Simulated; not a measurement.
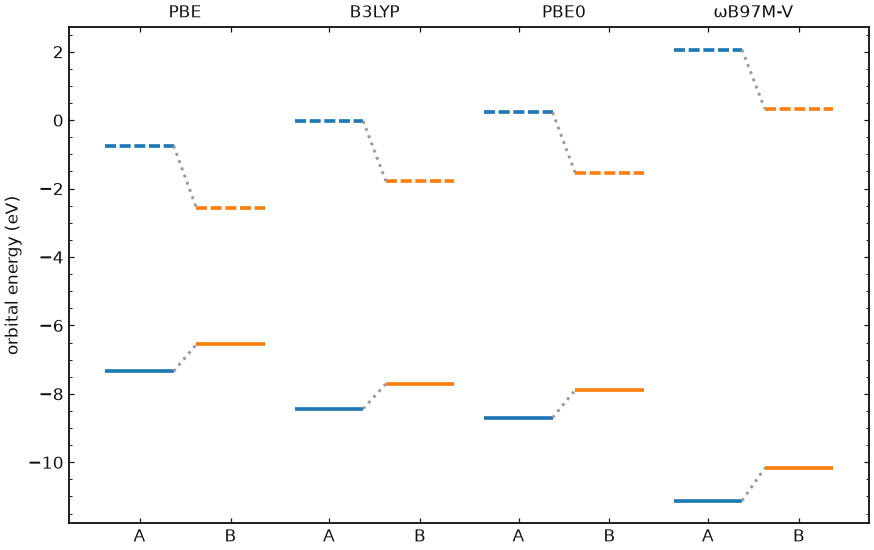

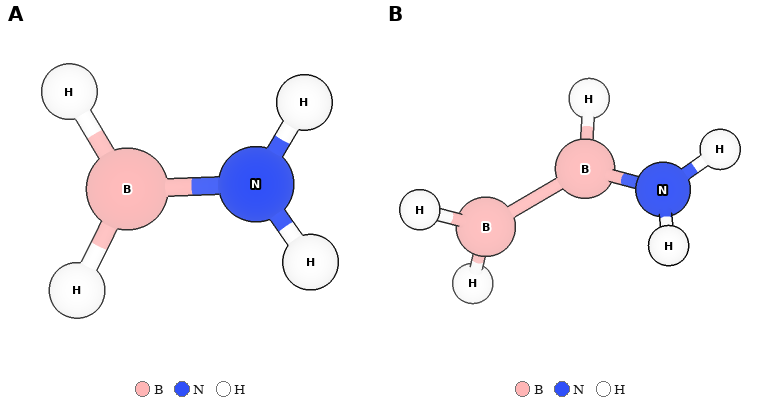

One change: A, BNH₄ (SMILES BN), becomes B, B₂NH₅ (SMILES BBN). H on B is replaced by BH₂. HOMO (solid) and LUMO (dashed) computed in def2-TZVPP at PBE0-D4/def2-TZVP geometries, both minima by their frequencies, gas phase. Empty levels above zero depend strongly on the basis.

What does the change do to HOMO and LUMO?

PBE: the HOMO rises by 0.79 eV, the LUMO falls by 1.81 eV, and the separation goes from 6.59 to 3.99 eV. B3LYP: the HOMO rises by 0.73 eV, the LUMO falls by 1.76 eV, and the separation goes from 8.41 to 5.92 eV. PBE0: the HOMO rises by 0.81 eV, the LUMO falls by 1.78 eV, and the separation goes from 8.92 to 6.33 eV. ωB97M-V: the HOMO rises by 0.96 eV, the LUMO falls by 1.73 eV, and the separation goes from 13.18 to 10.49 eV.

Do the functionals agree on the effect?

They agree on the direction for both levels; the HOMO shift lies between 0.73 and 0.96 eV and the LUMO shift between −1.81 and −1.73 eV, while the separations themselves differ by up to 6.6 eV between functionals.
